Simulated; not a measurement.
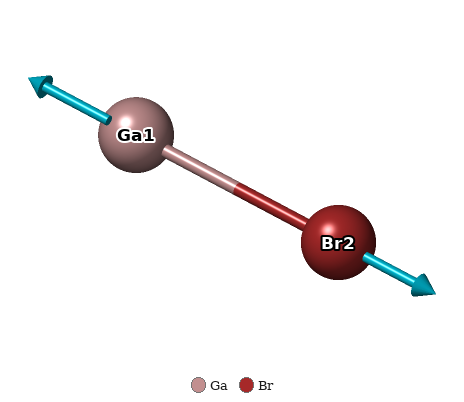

The arrows show one normal mode. Harmonic vibrations computed with RKS PBE0-D4/def2-TZVP at a stationary point of the same level.

What kind of motion is it?

Mostly Ga–Br stretching.

At what wavenumber does it lie?

264 cm⁻¹; it is mode 1 of 1 counted from the lowest.

The PBE0-D4/def2-TZVP vibrational analysis behind this (2 atoms in its input) took 14 s on 2 threads of Intel Xeon Platinum 8375C. The host was shared, so the time is rough. The program was a development build.
